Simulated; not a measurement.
## Run report: MgZnB3, geometry relaxation (part 1 of 2)

MgZnB3 (P4/mmm, 5 atoms in the cell), computed with DFT PBE, scalar-relativistic, plane waves, PAW, no spin polarisation.

The structure was made by a generator, so it may or may not be a known phase.

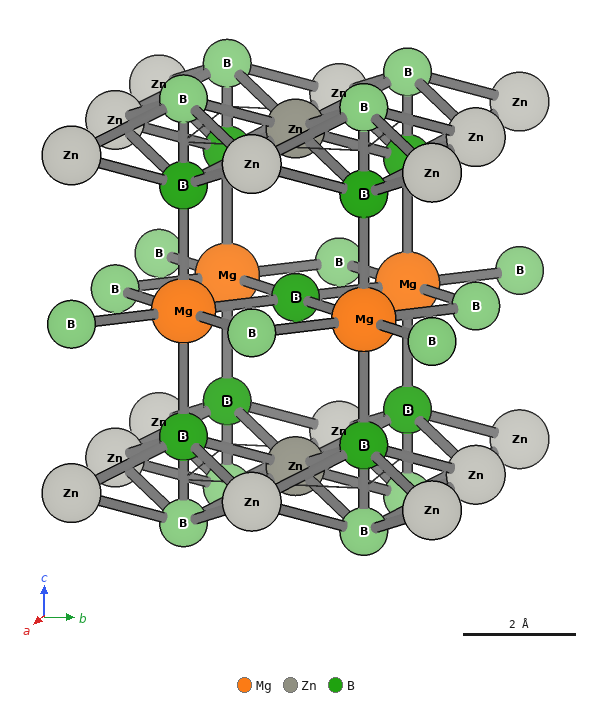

*The input geometry (ball-and-stick view of the cell of the calculation, seen slightly off an axis; neighbours outside the cell are drawn fainter).*

Near neighbours in the crystal (not all of them lie inside the picture): Mg has 6 B at 2.29 to 2.34 Å; Zn has 8 B at 2.47 Å; B has 1 B at 1.57 Å, 1 Mg at 2.29 Å and 4 Zn at 2.47 Å; B has 4 Mg at 2.34 Å.

Input:
```yaml
crystal:
  lattice:
    - [3.3130555908, 0.0, 0.0]
    - [0.0, 3.3130555908, 0.0]
    - [0.0, 0.0, 6.1497825269]
  atoms:
    - { symbol: Mg, position: [0.0, 0.0, 0.5] }
    - { symbol: Zn, position: [0.5, 0.5, 0.0] }
    - { symbol: B, position: [0.0, 0.0, 0.8720225409] }
    - { symbol: B, position: [0.0, 0.0, 0.1279774591] }
    - { symbol: B, position: [0.5, 0.5, 0.5] }
basis:
  ecutwfc: 420
kpoints:
  mp_grid: { grid: [12, 12, 6] }
hamiltonian:
  xc: pbe
scf:
  occupations: { method: gaussian, width: 0.1 }
output:
  forces: true
  stress: true
  eigenvalues: true
  write_density: true
  write_potential: true
  elf: true
  volumetric_format: npy
relax:
  adjacent_minimum: "off"
  f_tol: 0.01
  max_steps: 80
  cell: { stress_tol: 0.05 }
```

Machine: 1 thread of Arm Neoverse V2, 24 GiB of memory available, shared host.

Launched with:
```bash
dft run input.yaml --threads 1 --pin off --max-ram 2560MiB --backend cpu --events-out ev --progress --plain --runs-dir out
```

What the program printed:
```
Engine: dft, aarch64-unknown-linux-gnu
Pseudopotentials: kind: paw
Pseudopotential: Mg, paw, valence charge 10, recommended cutoff 420 eV (normal), Mg.paw
Pseudopotential: Zn, paw, valence charge 12, recommended cutoff 420 eV (normal), Zn.paw
Pseudopotential: B, paw, valence charge 3, recommended cutoff 420 eV (normal), B.paw
Functional definition: PBE
  parameter kappa = 0.804
  parameter beta = 0.06672455060314922
  exchange = pbe_x(kappa = kappa, mu = beta*pi^2/3)
  correlation = pbe_c(beta = beta)
Crystal: 5 atoms, lattice volume = 67.502 Å³
Basis set: ecut = 420 eV, 1341 PW (Γ), exchange–correlation on 48×48×90 points (8 copies of the dense FFT grid, shifted against one another)
Bands: 21, of which v1, the nominal top of the filled ones, is band 16 counted from 1 (15 counted from 0)
Symmetry: 16 space group operations
Space group: P4/mmm (ITA 123), of the structure as read, at distance tolerance 4.1e-5 Å
k-points: 112 of 864
Non-local potential: Mg, projectors of the file, l = 0: 3, l = 1: 2, l = 2: 1
Non-local potential: Zn, projectors of the file, l = 0: 2, l = 1: 2, l = 2: 3, l = 3: 1
Non-local potential: B, projectors of the file, l = 0: 2, l = 1: 2, l = 2: 1
PAW form: soft (Blöchl's): semilocal exchange-correlation on the pseudo side does not see the compensation charge
PAW one-centre angular grid: Mg, 110 points (default); XC on 64 Gauss nodes
PAW one-centre angular grid: Zn, 590 points (default); XC on 64 Gauss nodes
PAW one-centre angular grid: B, 110 points (default); XC on 64 Gauss nodes
Initial density: superposition of atomic densities (neutral atoms: chi_scale 0, normalization atom), corrected by the library's trained network
Initial wavefunctions: pseudopotential atomic-orbital guess
Functional: x = pbe(κ = 0.804, μ = 0.2195149727645171), c = pbe(β = 0.06672455060314922)
SCF iter   1: F=—  HF=-5703.665750 eV  |F-HF|=—  |Δ(HF+E_count)|=         —  Δρ=6.32e-3  dr2=4.91e-2  ethr=1.77e-3  ⟨swp⟩=5.4  Hψ=11499  notcnv=0
preconditioner: auto → Kerker (q_TF=auto, 2.396 Å⁻¹)  [metal: Δε(μ)=0.014 eV  Ē_g=8.039 eV  σ=0.100 eV  W_gap=0.08  n_scr=16 (ndim 8)  ℏωp=21.7 eV  f_vac=0.000  D(μ)=3.13/eV (n_scr^D=36)]
SCF iter   2: F=—  HF=-5703.660555 eV  |F-HF|=—  |Δ(HF+E_count)|=   5.20e-3  Δρ=3.26e-3  dr2=1.45e-2  ethr=1.58e-4  ⟨swp⟩=1.0  Hψ=3248  notcnv=0
SCF iter   3: F=—  HF=-5703.659274 eV  |F-HF|=—  |Δ(HF+E_count)|=   1.28e-3  Δρ=1.78e-3  dr2=1.62e-3  ethr=4.67e-5  ⟨swp⟩=2.0  Hψ=2841  notcnv=0
SCF iter   4: F=—  HF=-5703.658497 eV  |F-HF|=—  |Δ(HF+E_count)|=   7.76e-4  Δρ=4.26e-4  dr2=1.31e-4  ethr=5.23e-6  ⟨swp⟩=2.0  Hψ=3238  notcnv=0  defer=1
SCF iter   5: F=—  HF=-5703.658519 eV  |F-HF|=—  |Δ(HF+E_count)|=   2.19e-5  Δρ=1.43e-4  dr2=1.06e-5  ethr=4.21e-7  ⟨swp⟩=2.5  Hψ=3684  notcnv=0  defer=1
SCF iter   6: F=—  HF=-5703.658470 eV  |F-HF|=—  |Δ(HF+E_count)|=   4.89e-5  Δρ=5.00e-5  dr2=1.08e-6  ethr=3.43e-8  ⟨swp⟩=2.2  Hψ=3733  notcnv=0  defer=1
SCF iter   7: F=-5703.658470 eV  HF=-5703.658470 eV  |F-HF|=2.26e-8  |Δ(HF+E_count)|=   1.66e-7  Δρ=1.04e-5  dr2=6.27e-8  ethr=3.23e-10  ⟨swp⟩=9.2  Hψ=16467  notcnv=0
SCF 1 converged in 7 iterations: F = -5703.658470 eV  dr2 = 6.27e-8
  greatest PAW one-centre occupation: 1.000 electrons in one spin orbital (limit 2), on the Mg atom at site 0 (counted from 0), in its partial waves of l = 0
relax step   1: F+E_penalty+E_count = -5703.65847020 eV  Δ(F+E_penalty+E_count) = +0.000e0 eV  max|allowed force component| = 1.584e-1 eV/Å  Δτ_max = 0.0000 Å  P = +0.131 GPa  Ω = 67.502 Å³  (7 SCF iters, dr2 threshold 1.00e-7 eV, accepted)
Crystal: 5 atoms, lattice volume = 67.710 Å³
Initial density: handed on by an earlier stage of this run
Initial wavefunctions: those handed on with the density
iter 1 solved again at ethr=2.74e-6 eV; its pass at ethr=3.10e-3 eV (dr2=8.48e-4 eV) is discarded
SCF iter   1: F=—  HF=-5703.659184 eV  |F-HF|=—  |Δ(HF+E_count)|=         —  Δρ=5.59e-4  dr2=8.63e-4  ethr=2.74e-6  ⟨swp⟩=1.0  Hψ=10248  notcnv=0
preconditioner: auto → Kerker (q_TF=auto, 2.395 Å⁻¹)  [metal: Δε(μ)=0.030 eV  Ē_g=8.085 eV  σ=0.100 eV  W_gap=0.17  n_scr=16 (ndim 8)  ℏωp=21.6 eV  f_vac=0.000  D(μ)=3.06/eV (n_scr^D=28)]
SCF iter   2: F=—  HF=-5703.659109 eV  |F-HF|=—  |Δ(HF+E_count)|=   7.52e-5  Δρ=2.92e-4  dr2=2.76e-4  ethr=2.74e-6  ⟨swp⟩=1.0  Hψ=2352  notcnv=0
SCF iter   3: F=—  HF=-5703.659031 eV  |F-HF|=—  |Δ(HF+E_count)|=   7.74e-5  Δρ=1.37e-4  dr2=1.36e-5  ethr=8.90e-7  ⟨swp⟩=1.8  Hψ=3175  notcnv=0
SCF iter   4: F=—  HF=-5703.659026 eV  |F-HF|=—  |Δ(HF+E_count)|=   5.78e-6  Δρ=3.44e-5  dr2=9.11e-7  ethr=4.39e-8  ⟨swp⟩=2.0  Hψ=3236  notcnv=0
iter 5 did not close the SCF: its close was put off for the readings that it lacked (scf_convergence_deferred on its scf_iter line)
SCF iter   5: F=-5703.659026 eV  HF=-5703.659026 eV  |F-HF|=5.84e-8  |Δ(HF+E_count)|=   7.96e-8  Δρ=7.67e-6  dr2=5.61e-8  ethr=2.94e-9  ⟨swp⟩=2.0  Hψ=3556  notcnv=0
SCF iter   6: F=-5703.659026 eV  HF=-5703.659026 eV  |F-HF|=1.26e-10  |Δ(HF+E_count)|=   2.05e-8  Δρ=2.27e-6  dr2=3.21e-9  ethr=1.81e-10  ⟨swp⟩=5.7  Hψ=13575  notcnv=0
SCF 2 converged in 6 iterations: F = -5703.659026 eV  dr2 = 3.21e-9
relax step   2: F+E_penalty+E_count = -5703.65902559 eV  Δ(F+E_penalty+E_count) = -5.554e-4 eV  max|allowed force component| = 6.744e-2 eV/Å  Δτ_max = 0.0024 Å  P = -0.001 GPa  Ω = 67.710 Å³  energy of the carried Pulay correction = -1.429e-4 eV  (6 SCF iters, dr2 threshold 5.00e-7 eV, accepted)
Crystal: 5 atoms, lattice volume = 67.776 Å³
iter 1 solved again at ethr=1.79e-6 eV; its pass at ethr=3.10e-3 eV (dr2=5.56e-4 eV) is discarded
SCF iter   1: F=—  HF=-5703.659243 eV  |F-HF|=—  |Δ(HF+E_count)|=         —  Δρ=4.68e-4  dr2=5.60e-4  ethr=1.79e-6  ⟨swp⟩=1.0  Hψ=10259  notcnv=0
preconditioner: auto → Kerker (q_TF=auto, 2.395 Å⁻¹)  [metal: Δε(μ)=0.023 eV  Ē_g=8.080 eV  σ=0.100 eV  W_gap=0.13  n_scr=16 (ndim 8)  ℏωp=21.6 eV  f_vac=0.000  D(μ)=3.06/eV (n_scr^D=28)]
SCF iter   2: F=—  HF=-5703.659195 eV  |F-HF|=—  |Δ(HF+E_count)|=   4.84e-5  Δρ=2.57e-4  dr2=1.81e-4  ethr=1.79e-6  ⟨swp⟩=1.0  Hψ=2352  notcnv=0
SCF iter   3: F=—  HF=-5703.659125 eV  |F-HF|=—  |Δ(HF+E_count)|=   7.01e-5  Δρ=6.45e-5  dr2=2.75e-6  ethr=5.83e-7  ⟨swp⟩=1.3  Hψ=2394  notcnv=0
iter 4 did not close the SCF: its close was put off for the readings that it lacked (scf_convergence_deferred on its scf_iter line)
SCF iter   4: F=-5703.659124 eV  HF=-5703.659124 eV  |F-HF|=5.66e-8  |Δ(HF+E_count)|=   9.66e-7  Δρ=2.06e-5  dr2=2.60e-7  ethr=8.86e-9  ⟨swp⟩=2.0  Hψ=3459  notcnv=0
iter 5 did not close the SCF: its close was put off for the readings that it lacked (scf_convergence_deferred on its scf_iter line)
SCF iter   5: F=-5703.659124 eV  HF=-5703.659124 eV  |F-HF|=2.92e-8  |Δ(HF+E_count)|=   3.77e-8  Δρ=4.59e-6  dr2=3.66e-8  ethr=8.39e-10  ⟨swp⟩=2.0  Hψ=3606  notcnv=0
SCF iter   6: F=-5703.659124 eV  HF=-5703.659124 eV  |F-HF|=4.95e-10  |Δ(HF+E_count)|=   6.87e-9  Δρ=1.48e-6  dr2=1.64e-9  ethr=1.18e-10  ⟨swp⟩=5.4  Hψ=13231  notcnv=0
SCF 3 converged in 6 iterations: F = -5703.659124 eV  dr2 = 1.64e-9
relax step   3: F+E_penalty+E_count = -5703.65912373 eV  Δ(F+E_penalty+E_count) = -9.814e-5 eV  max|allowed force component| = 3.957e-3 eV/Å  Δτ_max = 0.0014 Å  P = +0.003 GPa  Ω = 67.776 Å³  energy of the carried Pulay correction = -1.877e-4 eV  (6 SCF iters, dr2 threshold 2.84e-7 eV, accepted)
Initial wavefunctions: pseudopotential atomic-orbital guess (no wavefunctions were taken with the density)
iter 1 solved again at ethr=2.89e-8 eV; its pass at ethr=3.10e-3 eV (dr2=8.96e-6 eV) is discarded
SCF iter   1: F=—  HF=-5703.659346 eV  |F-HF|=—  |Δ(HF+E_count)|=         —  Δρ=4.60e-5  dr2=3.87e-8  ethr=2.89e-8  ⟨swp⟩=3.4  Hψ=17296  notcnv=0
preconditioner: auto → Kerker (q_TF=auto, 2.395 Å⁻¹)  [metal: Δε(μ)=0.023 eV  Ē_g=8.077 eV  σ=0.100 eV  W_gap=0.13  n_scr=16 (ndim 8)  ℏωp=21.6 eV  f_vac=0.000  D(μ)=3.06/eV (n_scr^D=28)]
SCF iter   2: F=—  HF=-5703.659308 eV  |F-HF|=—  |Δ(HF+E_count)|=   3.81e-5  Δρ=2.40e-5  dr2=2.13e-8  ethr=1.25e-10  ⟨swp⟩=2.0  Hψ=4125  notcnv=0
SCF iter   3: F=—  HF=-5703.659310 eV  |F-HF|=—  |Δ(HF+E_count)|=   2.22e-6  Δρ=6.87e-6  dr2=1.01e-9  ethr=6.87e-11  ⟨swp⟩=2.0  Hψ=2937  notcnv=0
SCF iter   4: F=—  HF=-5703.659310 eV  |F-HF|=—  |Δ(HF+E_count)|=   2.06e-7  Δρ=5.63e-7  dr2=1.68e-10  ethr=3.26e-12  ⟨swp⟩=2.0  Hψ=3619  notcnv=0
iter 5 did not close the SCF: its close was put off for the readings that it lacked (scf_convergence_deferred on its scf_iter line)
SCF iter   5: F=-5703.659310 eV  HF=-5703.659310 eV  |F-HF|=1.82e-12  |Δ(HF+E_count)|=  7.41e-10  Δρ=1.85e-7  dr2=2.73e-11  ethr=1.00e-12  ⟨swp⟩=2.4  Hψ=3229  notcnv=0
SCF iter   6: F=-5703.659310 eV  HF=-5703.659310 eV  |F-HF|=1.64e-11  |Δ(HF+E_count)|=  9.09e-13  Δρ=8.82e-8  dr2=2.67e-12  ethr=1.00e-12  ⟨swp⟩=4.2  Hψ=10301  notcnv=0
SCF 4 converged in 6 iterations: F = -5703.659310 eV  dr2 = 2.67e-12
relax step   4: F+E_penalty+E_count = -5703.65930994 eV  Δ(F+E_penalty+E_count) = -1.862e-4 eV  max|allowed force component| = 3.934e-3 eV/Å  Δτ_max = 0.0000 Å  P = +0.006 GPa  Ω = 67.776 Å³  stress off target by 2.89e-2 GPa  SCF on the basis re-selected at this cell (its energy is not comparable with the rows above)  (6 SCF iters)
```

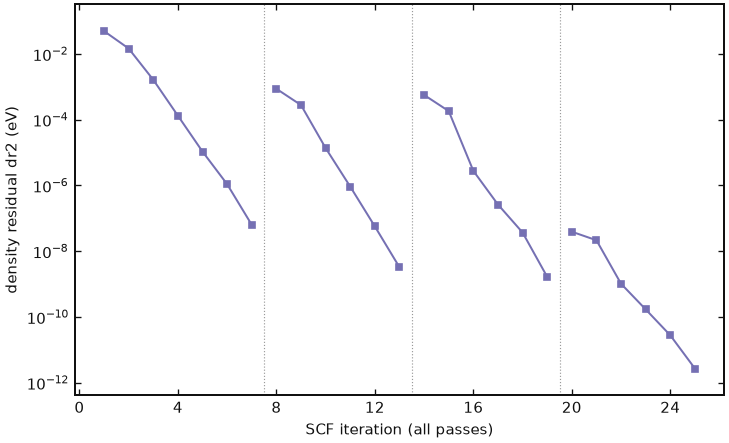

*Convergence of the self-consistent field: density residual dr2 against the SCF iteration. The dotted lines part the SCF passes of the relaxation: geometry steps, rejected trials and re-solves on a re-selected basis.*

The passes take 7, 6, 6 and 6 iterations.

Timing: the PBE cell relaxation behind this (5 atoms in its input) needed 31 s of wall time on one thread of Arm Neoverse V2. The machine was shared, so the time is rough. The program was a development build.
